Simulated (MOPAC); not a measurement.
# [NO2]− (nitrite) at PM6-ORG

What is the adiabatic ionisation energy of [NO2]− (nitrite) at PM6-ORG? 

The calculation is run with MOPAC 23.2.5.

3 further runs of the same task are left out: 3 set aside as unsound or not needed.

**1. The system as given**

[NO2]−: 3 atoms, total charge -1, spin state singlet. SMILES: `O=N[O-]`. All atoms were displaced at random from a relaxed shape. The run starts from this shape.

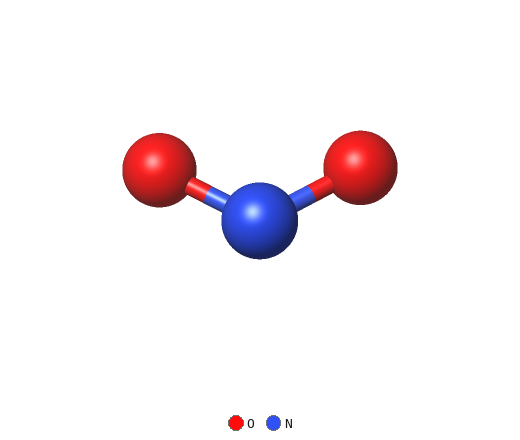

Viewed from a chosen angle; oxygen red, nitrogen blue.

**2. A geometry optimisation at PM6-ORG**

File job.mop:

```
PM6-ORG DISP GNORM=0.02 PRECISE CYCLES=300 CHARGE=-1 BONDS AUX(PRECISION=6) T=10M THREADS=1
nitrite

O      0.310550 +1     0.989222 +1     0.285320 +1
N      0.322899 +1    -0.253587 +1     0.156273 +1
O     -0.655661 +1    -0.753664 +1    -0.430013 +1
```

Command:

```sh
$ mopac job.mop
```

job.out, shortened:

```text
MOPAC v23.2.5
PM6-ORG CALCULATION RESULTS
[...]
 *  GNORM      - EXIT WHEN GRADIENT NORM DROPS BELOW 0.020
[...]
           Empirical Formula: N O2  =     3 atoms
      MOLECULAR POINT GROUP   :   C2v
[...]
 CYCLE:     1 TIME:   0.008 TIME LEFT: 10.00M  GRAD.:    20.477 HEAT: -52.42095
[...]
 CYCLE:     7 TIME:   0.000 TIME LEFT: 10.00M  GRAD.:     0.010 HEAT: -52.52038
[...]
     SCF FIELD WAS ACHIEVED
[...]
                              SUM =        -52.52038 KCAL/MOL = FINAL HEAT OF FORMATION
          TOTAL ENERGY            =       -769.12750 EV
          ELECTRONIC ENERGY       =      -1493.25004 EV
          CORE-CORE REPULSION     =        724.12255 EV
          COSMO AREA              =         64.54 SQUARE ANGSTROMS
          COSMO VOLUME            =         45.52 CUBIC ANGSTROMS
          GRADIENT NORM           =          0.00957          =       0.00552 PER ATOM
          IONIZATION POTENTIAL    =          2.741784 EV
          HOMO LUMO ENERGIES (EV) =         -2.742  6.946
          NO. OF FILLED LEVELS    =          9
          MOLECULAR WEIGHT        =         46.0055         POINT GROUP:  C2v
[...]
                             CARTESIAN COORDINATES
   1    O        0.315391409     0.988186745     0.287837299
   2    N        0.316027942    -0.246805651     0.153280640
   3    O       -0.654073465    -0.758973753    -0.429730480
           Empirical Formula: N O2  =     3 atoms
      MOLECULAR POINT GROUP   :   C2v
[...]
              NET ATOMIC CHARGES AND DIPOLE CONTRIBUTIONS
  ATOM NO.   TYPE          CHARGE      No. of ELECS.   s-Pop       p-Pop
    1          O          -0.624826        6.6248     1.96721     4.65762
    2          N           0.249654        4.7503     1.85145     2.89890
    3          O          -0.624828        6.6248     1.96721     4.65762
 DIPOLE           X         Y         Z       TOTAL
 POINT-CHG.     1.292    -0.962     0.597     1.718
 HYBRID        -0.695     0.518    -0.321     0.924
 SUM            0.597    -0.444     0.276     0.793
[...]
 * JOB ENDED NORMALLY *
[...]
```

Wall time 0.06 s (1 thread of Arm Neoverse N1, shared host).

Step by step:

```
step  energy from the first frame kept (eV)  largest force (eV/Å)
   0                                 0.0000                0.6709
   1                                -0.0029                0.3264
   2                                -0.0040                0.2414
   3                                -0.0043                0.0362
   4                                -0.0043                0.0086
   5                                -0.0043                0.0018
   6                                -0.0043                0.0003
```

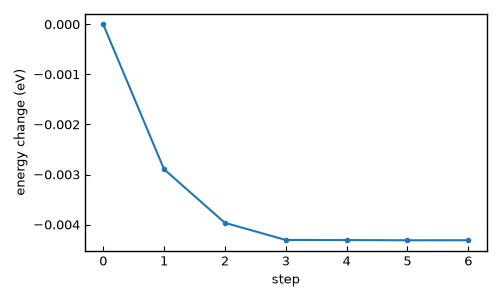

Energy along the run.

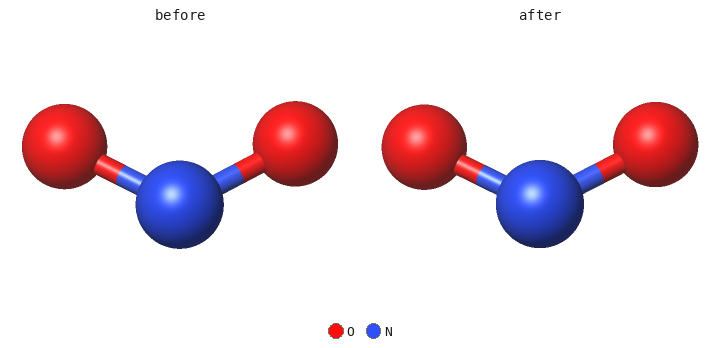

Before and after, at one scale.

After the run. Bond lengths: O1–N2 1.242 Å, N2–O3 1.242 Å. Angles: O1–N2–O3 117.4°.

**3. Doublet neutral NO2: a structure relaxation at PM6-ORG**

File run.mop:

```
PM6-ORG UHF GNORM=0.05 DOUBLET CYCLES=300 DISP AUX(PRECISION=6) THREADS=1
PM6-ORG optimise

O      0.315391 1     0.988187 1     0.287837 1
N      0.316028 1    -0.246806 1     0.153281 1
O     -0.654073 1    -0.758974 1    -0.429730 1
```

Command:

```sh
$ mopac run.mop
```

run.out, shortened:

```text
MOPAC v23.2.5
PM6-ORG CALCULATION RESULTS
[...]
 *  GNORM      - EXIT WHEN GRADIENT NORM DROPS BELOW 0.050
[...]
           Empirical Formula: N O2  =     3 atoms
      MOLECULAR POINT GROUP   :   C2v
[...]
 CYCLE:     1 TIME:   0.008 TIME LEFT:  2.00D  GRAD.:   196.463 HEAT:  8.030408
[...]
 CYCLE:     9 TIME:   0.000 TIME LEFT:  2.00D  GRAD.:     0.037 HEAT: -6.171922
[...]
     SCF FIELD WAS ACHIEVED
[...]
                              SUM =         -6.17192 KCAL/MOL = FINAL HEAT OF FORMATION
          TOTAL ENERGY            =       -767.13215 EV
          ELECTRONIC ENERGY       =      -1499.29707 EV
          CORE-CORE REPULSION     =        732.16491 EV
          COSMO AREA              =         63.70 SQUARE ANGSTROMS
          COSMO VOLUME            =         44.34 CUBIC ANGSTROMS
          GRADIENT NORM           =          0.03696          =       0.02134 PER ATOM
          IONIZATION POTENTIAL    =         10.428009 EV
          ALPHA SOMO LUMO (EV)    =        -10.428 -0.575
          BETA  SOMO LUMO (EV)    =        -11.995 -1.028
          NO. OF ALPHA ELECTRONS  =          9
          NO. OF BETA  ELECTRONS  =          8
          MOLECULAR WEIGHT        =         46.0055         POINT GROUP:  C2v
[...]
                             CARTESIAN COORDINATES
   1    O        0.394127371     0.983655888     0.330120289
   2    N        0.192695748    -0.154903141     0.096312220
   3    O       -0.617412847    -0.840432322    -0.418710125
           Empirical Formula: N O2  =     3 atoms
      MOLECULAR POINT GROUP   :   C2v
[...]
              NET ATOMIC CHARGES AND DIPOLE CONTRIBUTIONS
  ATOM NO.   TYPE          CHARGE      No. of ELECS.   s-Pop       p-Pop
    1          O          -0.285724        6.2857     1.95722     4.32850
    2          N           0.571409        4.4286     1.69631     2.73228
    3          O          -0.285685        6.2857     1.95721     4.32847
 DIPOLE           X         Y         Z       TOTAL
 POINT-CHG.     0.835    -0.622     0.386     1.110
 HYBRID        -0.395     0.294    -0.183     0.525
 SUM            0.440    -0.328     0.203     0.585
[...]
                    (S**2)  =    0.766991
[...]
 * JOB ENDED NORMALLY *
[...]
```

It took 0.06 s on 1 thread of Arm Neoverse N1, shared host.

Step by step:

```
step  energy from the first frame kept (eV)  largest force (eV/Å)
   0                                 0.0000                6.4837
   1                                -0.3335                4.3926
   2                                -0.5228                4.1897
   3                                -0.5875                1.5209
   4                                -0.6128                0.4941
   5                                -0.6148                0.3361
   6                                -0.6159                0.0138
   7                                -0.6159                0.0030
   8                                -0.6159                0.0011
```

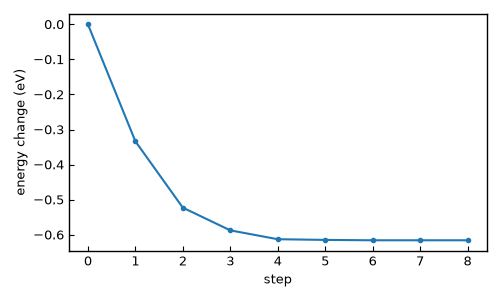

Energy along the run.

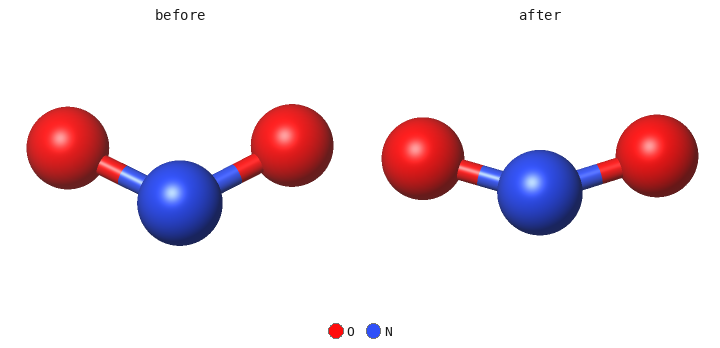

Before and after, at one scale.

After the run. Bond lengths: O1–N2 1.180 Å, N2–O3 1.180 Å. Angles: O1–N2–O3 139.9°.

**4. Outcome**

At PM6-ORG:

| quantity | value |
| --- | --- |
| run 1, PM6-ORG: total energy at the end | -28.26491 Eh |
| run 1, PM6-ORG: HOMO energy | -2.74 eV |
| run 1, PM6-ORG: LUMO energy | 6.95 eV |
| run 1, PM6-ORG: HOMO–LUMO gap | 9.69 eV |
| run 1, PM6-ORG: dispersion energy | -5.85 kJ/mol |
| run 1, PM6-ORG: heat of formation | -52.5 kcal/mol |
| doublet neutral NO2: total energy at the end | -28.19159 Eh |
| doublet neutral NO2: dipole moment | 0.58 D |
| doublet neutral NO2: HOMO energy (over α and β) | -10.43 eV |
| doublet neutral NO2: LUMO energy (over α and β) | -1.03 eV |
| doublet neutral NO2: dispersion energy | -4.45 kJ/mol |
| doublet neutral NO2: heat of formation | -6.2 kcal/mol |
| doublet neutral NO2: ⟨S²⟩ | 0.767 |
| adiabatic ionisation energy (to the doublet neutral, no zero-point term) | 2.010 eV |

The adiabatic ionisation energy (to the doublet neutral, no zero-point term) is 2.01 eV (194 kJ/mol). The optimisation (run 1, PM6-ORG) took 6 steps and changed the energy by -0.004 eV. The optimisation (doublet neutral NO2) took 8 steps and changed the energy by -0.616 eV.
